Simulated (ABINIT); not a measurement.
HfIn$_{4}$SiO$_{6}$: fields calculation (part 1 of 2)

The run: fields calculation of HfIn$_{4}$SiO$_{6}$ (P312, 12 atoms in the cell). Method and program: Kohn-Sham DFT of a periodic cell, PBE, unnamed-code PAW PBE generated set soft_1, frozen core, no spin polarisation (ABINIT 10.8.3).

The structure was built on a prototype by a generator; it need not be a known phase.

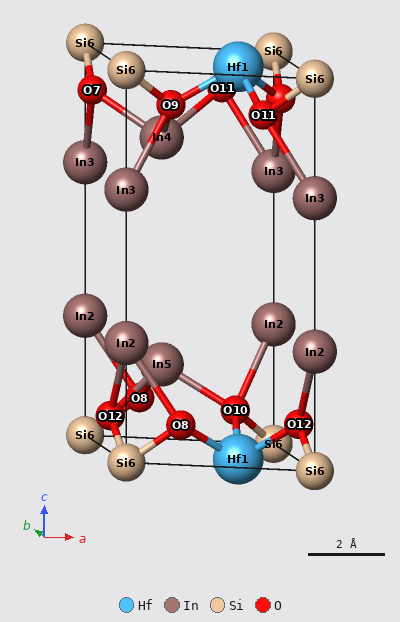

The structure as given in the input (ball-and-stick view of the cell of the calculation, seen slightly off an axis; atoms are numbered from 1 in the order of the input). An atom can appear more than once, as a periodic image.

## Input
```
# Pseudopotentials
pp_dirpath "./"
pseudos "Hf.GGA_PBE-dft_soft_1.xml, In.GGA_PBE-dft_soft_1.xml, Si.GGA_PBE-dft_soft_1.xml, O.GGA_PBE-dft_soft_1.xml"

# Structure
acell 5.27743 5.2774338452 10.55905 Angstrom
rprim
     1.0000000000     0.0000000000     0.0000000000
    -0.5000005831     0.8660250671     0.0000000000
     0.0000000000     0.0000000000     1.0000000000
ntypat 4
znucl 72 49 14 8
natom 12
typat 1 2 2 2 2 3 4 4 4 4 4 4
xred
     0.6666700000     0.3333300000     0.0000000000
     0.0000000000     0.0000000000     0.3044600000
     0.0000000000     0.0000000000     0.6955400000
     0.3333300000     0.6666700000     0.7891900000
     0.3333300000     0.6666700000     0.2108100000
     0.0000000000     0.0000000000     0.0000000000
     0.9730000000     0.7049600000     0.8997200000
     0.2950400000     0.0270000000     0.1002800000
     0.2950400000     0.2680400000     0.8997200000
     0.7319600000     0.7049600000     0.1002800000
     0.7319600000     0.0270000000     0.8997200000
     0.9730000000     0.2680400000     0.1002800000

# Plane-wave basis
ecut 435.382180 eV
pawecutdg 32.0
pawxcdev 0
pawovlp -1

# k points
kptopt 1
ngkpt 3 3 2
nshiftk 1
shiftk 0.0 0.0 0.0

# Exchange and correlation
ixc 11

# Bands and occupations
nband 71
occopt 3
tsmear 0.05 eV

# SCF cycle
nstep 100
tolvrs 1.0e-9

# Output
iomode 3
prtwf 0
prteig 0
prtebands 0
enunit 1
prtden 1
prtvha 1
prtvclmb 1
prtpot 1
```

Machine: 4 threads of AMD EPYC (Zen 3), 192 GiB of memory available, shared host.

Run as:
```bash
mpirun --bind-to none -np 4 abinit run.abi > log 2>&1
```

## What the program printed
```
.Version 10.8.3 of ABINIT
 Symmetries : space group C2 (#  5); Bravais mC (1-face-center monocl.)
================================================================================
 Values of the parameters that define the memory need of the present run
     intxc =       0    ionmov =       0      iscf =      17    lmnmax =      40
     lnmax =      10     mgfft =      72  mpssoang =       4    mqgrid =    5082
     natom =      12  nloc_mem =       2    nspden =       1   nspinor =       1
    nsppol =       1      nsym =       2    n1xccc =       1    ntypat =       4
    occopt =       3   xclevel =       2
       mpw =        5280          nfft =       93312          nkpt =           8
Pmy_natom=         3
 PAW method is used; the additional fine FFT grid is defined by:
   mgfftf=       108    nfftf =    314928
================================================================================
================================================================================

--------------------------------------------------------------------------------
------------- Echo of variables that govern the present computation ------------
--------------------------------------------------------------------------------
 -outvars: echo values of preprocessed input variables --------
            acell      9.9729009817E+00  9.9729009817E+00  1.9953712650E+01 Bohr
              amu      1.78490000E+02  1.14820000E+02  2.80855000E+01
                       1.59994000E+01
             ecut      1.60000000E+01 Hartree
           enunit           1
              ixc          11
         kptrlatt        3    0    0      0    3    0      0    0    2
          kptrlen      2.99186855E+01
            natom          12
            nband          71
            ngfft          36      36      72
          ngfftdg          54      54     108
             nkpt           8
            nstep         100
             nsym           2
           ntypat           4
           occopt           3
        pawecutdg      3.20000000E+01 Hartree
          pawovlp     -1.0000000000E+00
         pawxcdev           0
        prtebands           0
           prteig           0
           prtpot           1
         prtvclmb           1
           prtvha           1
            prtwf           0
            rprim      1.0000000000E+00  6.3097360503E-07  0.0000000000E+00
                      -5.0000112955E-01  8.6602475164E-01  0.0000000000E+00
                       0.0000000000E+00  0.0000000000E+00  1.0000000000E+00
          spgroup           5
           tolvrs      1.00000000E-09
           tsmear      1.83746611E-03 Hartree
            typat      1  2  2  2  2  3  4  4  4  4  4  4
           useylm           1
           xangst      2.6387403614E+00  1.5234492087E+00  0.0000000000E+00
                       0.0000000000E+00  0.0000000000E+00  3.2148083630E+00
                       0.0000000000E+00  0.0000000000E+00  7.3442416370E+00
                      -3.0361269906E-05  3.0469407912E+00  8.3330966695E+00
                      -3.0361269906E-05  3.0469407912E+00  2.2259533305E+00
                       0.0000000000E+00  0.0000000000E+00  0.0000000000E+00
                       3.2747478542E+00  3.2219430269E+00  9.5001884660E+00
                       1.4858080225E+00  1.2340142255E-01  1.0588615340E+00
                       8.4977049034E-01  1.2250474255E+00  9.5001884660E+00
                       2.0026756636E+00  3.2219422242E+00  1.0588615340E+00
                       3.7916235781E+00  1.2340287746E-01  9.5001884660E+00
                       4.4276582365E+00  1.2250496830E+00  1.0588615340E+00
            xcart      4.9864966004E+00  2.8789017711E+00  0.0000000000E+00
                       0.0000000000E+00  0.0000000000E+00  6.0751073533E+00
                       0.0000000000E+00  0.0000000000E+00  1.3878605296E+01
                      -5.7374484957E-05  5.7578836173E+00  1.5747270486E+01
                      -5.7374484957E-05  5.7578836173E+00  4.2064421637E+00
                       0.0000000000E+00  0.0000000000E+00  0.0000000000E+00
                       6.1883765759E+00  6.0885899141E+00  1.7952754345E+01
                       2.8077702382E+00  2.3319489217E-01  2.0009583045E+00
                       1.6058334966E+00  2.3150041254E+00  1.7952754345E+01
                       3.7845085232E+00  6.0885883973E+00  2.0009583045E+00
                       7.1651301352E+00  2.3319764154E-01  1.7952754345E+01
                       8.3670614462E+00  2.3150083916E+00  2.0009583045E+00
             xred      6.6667000000E-01  3.3333000000E-01  0.0000000000E+00
                       0.0000000000E+00  0.0000000000E+00  3.0446000000E-01
                       0.0000000000E+00  0.0000000000E+00  6.9554000000E-01
                       3.3333000000E-01  6.6667000000E-01  7.8919000000E-01
                       3.3333000000E-01  6.6667000000E-01  2.1081000000E-01
                       0.0000000000E+00  0.0000000000E+00  0.0000000000E+00
                       9.7300000000E-01  7.0496000000E-01  8.9972000000E-01
                       2.9504000000E-01  2.7000000000E-02  1.0028000000E-01
                       2.9504000000E-01  2.6804000000E-01  8.9972000000E-01
                       7.3196000000E-01  7.0496000000E-01  1.0028000000E-01
                       7.3196000000E-01  2.7000000000E-02  8.9972000000E-01
                       9.7300000000E-01  2.6804000000E-01  1.0028000000E-01
            znucl       72.00000   49.00000   14.00000    8.00000

================================================================================

 chkinp: Checking input parameters for consistency.

================================================================================
== DATASET  1 ==================================================================

--- !DatasetInfo
iteration_state: {dtset: 1, }
dimensions: {natom: 12, nkpt: 8, mband: 71, nsppol: 1, nspinor: 1, nspden: 1, mpw: 5280, }
cutoff_energies: {ecut:  16.0, pawecutdg:  32.0, }
electrons: {nelect:   1.18000000E+02, charge:   0.00000000E+00, occopt:   3.00000000E+00, tsmear:   1.83746611E-03, }
meta: {optdriver: 0, ionmov: 0, optcell: 0, iscf: 17, paral_kgb: 0, }
...

 Exchange-correlation functional for the present dataset will be:
  GGA: Perdew-Burke-Ernzerhof functional - ixc=11
  J.P.Perdew, K.Burke, M.Ernzerhof, PRL 77, 3865 (1996)

 Real(R)+Recip(G) space primitive vectors, cartesian coordinates (Bohr,Bohr^-1):
 R(1)=  9.9729010  0.0000063  0.0000000  G(1)=  0.1002717  0.0578921  0.0000000
 R(2)= -4.9864618  8.6367791  0.0000000  G(2)= -0.0000001  0.1157839  0.0000000
 R(3)=  0.0000000  0.0000000 19.9537126  G(3)=  0.0000000  0.0000000  0.0501160
 Unit cell volume ucvol=  1.7186886E+03 bohr^3
 Angles (23,13,12)=  9.00000000E+01  9.00000000E+01  1.20000039E+02 degrees

 Coarse grid specifications (used for wave-functions):

 getcut: wavevector=  0.0000  0.0000  0.0000  ngfft=  36  36  72
         ecut(hartree)=     16.000   => boxcut(ratio)=   2.00394

 Fine grid specifications (used for densities):

 getcut: wavevector=  0.0000  0.0000  0.0000  ngfft=  54  54 108
         ecut(hartree)=     32.000   => boxcut(ratio)=   2.12549

--- Pseudopotential description ------------------------------------------------
- pspini: atom type   1  psp file is ./Hf.GGA_PBE-dft_soft_1.xml
 Pseudopotential format is: paw10
 basis_size (lnmax)= 10 (lmn_size= 40), orbitals=   0   0   0   1   1   2   2   3   3   3
 Spheres core radius: rc_sph= 2.63805767
 Shapefunction is NUMERIC type: directly read from atomic data file
 Radius for shape functions =  2.63805767
 Compensation charge density is not taken into account in XC energy/potential

- pspini: atom type   2  psp file is ./In.GGA_PBE-dft_soft_1.xml
 Pseudopotential format is: paw10
 basis_size (lnmax)=  7 (lmn_size= 25), orbitals=   0   0   1   1   2   2   3
 Spheres core radius: rc_sph= 2.63805767
 Shapefunction is NUMERIC type: directly read from atomic data file
 Radius for shape functions =  2.63805767
 Compensation charge density is not taken into account in XC energy/potential

- pspini: atom type   3  psp file is ./Si.GGA_PBE-dft_soft_1.xml
 Pseudopotential format is: paw10
 basis_size (lnmax)=  5 (lmn_size= 13), orbitals=   0   0   1   1   2
 Spheres core radius: rc_sph= 2.63805767
 Shapefunction is NUMERIC type: directly read from atomic data file
 Radius for shape functions =  2.63805767
 Compensation charge density is not taken into account in XC energy/potential

- pspini: atom type   4  psp file is ./O.GGA_PBE-dft_soft_1.xml
 Pseudopotential format is: paw10
 basis_size (lnmax)=  5 (lmn_size= 13), orbitals=   0   0   1   1   2
 Spheres core radius: rc_sph= 1.79523982
 Shapefunction is NUMERIC type: directly read from atomic data file
 Radius for shape functions =  1.79523982
 Compensation charge density is not taken into account in XC energy/potential

   2.86240277E+04                                ecore*ucvol(ha*bohr**3)
--------------------------------------------------------------------------------

================================================================================

--- !BeginCycle
iteration_state: {dtset: 1, }
solver: {iscf: 17, nstep: 100, nline: 4, wfoptalg: 10, }
tolerances: {tolvrs: 1.00E-09, }
...

     iter   Etot(hartree)      deltaE(h)  residm     nres2
 ETOT  1  -639.90174477529    -6.399E+02 1.739E+00 4.832E+01
 ETOT  2  -642.39916678951    -2.497E+00 1.427E-01 1.078E+01
 ETOT  3  -642.36819669779     3.097E-02 5.337E-02 1.830E+00
 ETOT  4  -642.36628437233     1.912E-03 3.657E-02 6.362E-01
 ETOT  5  -642.35640412933     9.880E-03 1.244E-01 8.976E-02
 ETOT  6  -642.35795618620    -1.552E-03 1.479E-02 5.690E-02
 ETOT  7  -642.35764839597     3.078E-04 1.056E-02 2.871E-02
 ETOT  8  -642.35752136537     1.270E-04 9.384E-03 1.045E-02
 ETOT  9  -642.35752922313    -7.858E-06 6.638E-03 6.575E-03
 ETOT 10  -642.35756066325    -3.144E-05 6.612E-03 3.393E-03
 ETOT 11  -642.35764632058    -8.566E-05 3.718E-03 7.006E-04
 ETOT 12  -642.35767954645    -3.323E-05 5.101E-03 4.006E-04
 ETOT 13  -642.35769759131    -1.804E-05 3.167E-03 9.800E-05
 ETOT 14  -642.35770563828    -8.047E-06 5.427E-03 1.532E-05
 ETOT 15  -642.35770683569    -1.197E-06 3.322E-03 3.963E-06
 ETOT 16  -642.35770728817    -4.525E-07 5.653E-03 8.578E-07
 ETOT 17  -642.35770738144    -9.327E-08 3.462E-03 1.918E-07
 ETOT 18  -642.35770738864    -7.199E-09 5.925E-03 7.585E-08
 ETOT 19  -642.35770739407    -5.425E-09 3.653E-03 1.176E-08
 ETOT 20  -642.35770739473    -6.618E-10 6.251E-03 4.394E-09
 ETOT 21  -642.35770739506    -3.268E-10 3.801E-03 1.283E-09
 ETOT 22  -642.35770739521    -1.579E-10 6.353E-03 2.673E-10

 At SCF step   22       nres2   =  2.67E-10 < tolvrs=  1.00E-09 =>converged.

 Cartesian components of stress tensor (hartree/bohr^3)
  sigma(1 1)=  1.09703835E-05  sigma(3 2)= -3.42069246E-09
  sigma(2 2)=  1.09783505E-05  sigma(3 1)= -1.97493330E-09
  sigma(3 3)=  3.68335306E-06  sigma(2 1)=  6.89962016E-09
```

The ABINIT run behind this (12 atoms in its input) took 3.7 min of wall time on 4 MPI ranks of AMD EPYC 7R43 (Zen 3). The machine was shared with other jobs, which can slow a run.
